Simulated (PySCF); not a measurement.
# revPBE/cc-pVDZ run of GaPH3Cl3 (SMILES [PH3+][Ga-]([Cl])([Cl])[Cl])

Aim: the energy change on altering one bond length of GaPH3Cl3 at revPBE/cc-pVDZ, from 2 runs. The job is set up through a Python script.

The results are computed with PySCF 2.14.0.

2 further runs of the same task are left out: 2 set aside as unsound or not needed.

**1. The system as given**

The species is GaPH3Cl3 (8 atoms), meant as a singlet with charge 0. As SMILES, `[PH3+][Ga-]([Cl])([Cl])[Cl]`. The shape is that of a PBE0-D4/def2-TZVP optimisation.

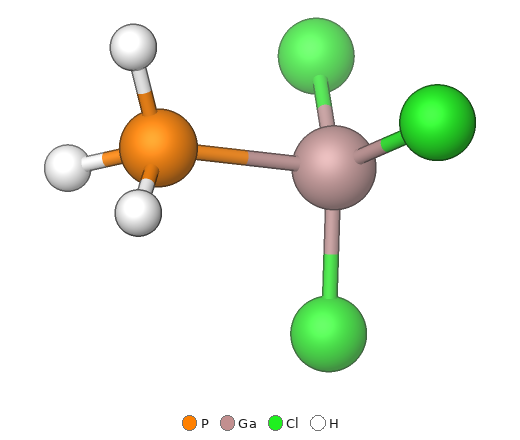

The structure, seen from a chosen angle (phosphorus orange, gallium pink, chlorine green, hydrogen white).

**2. The energy at revPBE/cc-pVDZ**

Contents of input.py:

```python
# [PH3+][Ga-]([Cl])([Cl])[Cl]
from pyscf import gto, dft

mol = gto.M(
    atom='''
P     -1.022900    -0.126700     0.469800
Ga     1.222800     0.133700    -0.565700
Cl     2.062900    -1.803600    -0.144000
Cl     0.659500     0.530100    -2.605600
Cl     1.978300     1.794200     0.577800
H     -1.882300     0.986400     0.432900
H     -1.065100    -0.446800     1.839000
H     -1.861100    -1.124400    -0.060100
''',
    max_memory=1860,
    basis='cc-pvdz',
    charge=0,
    verbose=3,
)

mf = dft.RKS(mol, xc='revpbe')
mf.conv_tol = 1e-10
mf.grids.level = 5
mf.kernel()
if not mf.converged:
    mf = mf.newton().run(mf.mo_coeff, mf.mo_occ)

etot = mf.e_tot
print('E(%s) = %.9f' % ('REVPBE', etot))
```

On the command line:

```bash
$ OMP_NUM_THREADS=1 python input.py
```

The program printed:

```text
converged SCF energy = -3648.28853615027
E(REVPBE) = -3648.288536150
```

Wall time 30 s (1 thread of Intel Xeon Platinum 8375C at 2.90GHz (Ice Lake), shared host); peak memory 0.66 GiB.

**3. The distorted shape at the same level**

Contents of calc.py:

```python
from pyscf import gto, dft

mol = gto.M(
    atom='''
P     -1.445750    -0.870519     0.908714
Ga     2.798008    -0.378435    -1.048097
Cl     4.385567    -4.039401    -0.251199
Cl     1.733525     0.370653    -4.902949
Cl     4.225696     2.759456     1.112805
H     -3.557031     1.864026     0.818062
H     -1.525497    -1.475421     3.496128
H     -3.029719    -2.755899    -0.092651
''',
    max_memory=1860,
    basis='cc-pvdz',
    verbose=3,
    spin=0,
    unit='bohr',
)

ks = dft.RKS(mol, xc='revpbe')
ks.grids.level = 5
ks.conv_tol = 1e-10
ks.kernel()
if not ks.converged:
    ks = ks.newton().run(ks.mo_coeff, ks.mo_occ)

energy = ks.e_tot
print('E(%s) = %.9f' % ('REVPBE', energy))
```

On the command line:

```bash
$ OMP_NUM_THREADS=1 python calc.py
```

The program printed:

```text
converged SCF energy = -3648.25495430566
E(REVPBE) = -3648.254954306
```

Run time: 31 s. Hardware: 1 thread of Intel Xeon Platinum 8375C at 2.90GHz (Ice Lake), shared host; peak memory 0.66 GiB.

**4. Results**

At revPBE/cc-pVDZ:

| quantity | value |
| --- | --- |
| first shape: total energy | -3648.28854 Eh |
| first shape: dipole moment | 6.01 D |
| first shape: HOMO energy | -7.04 eV |
| first shape: LUMO energy | -1.59 eV |
| first shape: HOMO–LUMO gap | 5.46 eV |
| distorted shape: total energy | -3648.25495 Eh |
| distorted shape: dipole moment | 5.79 D |
| distorted shape: HOMO energy | -7.08 eV |
| distorted shape: LUMO energy | -3.36 eV |
| distorted shape: HOMO–LUMO gap | 3.71 eV |
| energy change with the P1–H6 bond stretched from 1.407 to 1.829 Å | 0.914 eV |

**Reading.** With the P1–H6 bond stretched from 1.407 to 1.829 Å the energy rises by 0.91 eV (88.2 kJ/mol). The first shape isn't relaxed at this level, so the change isn't measured from a minimum.
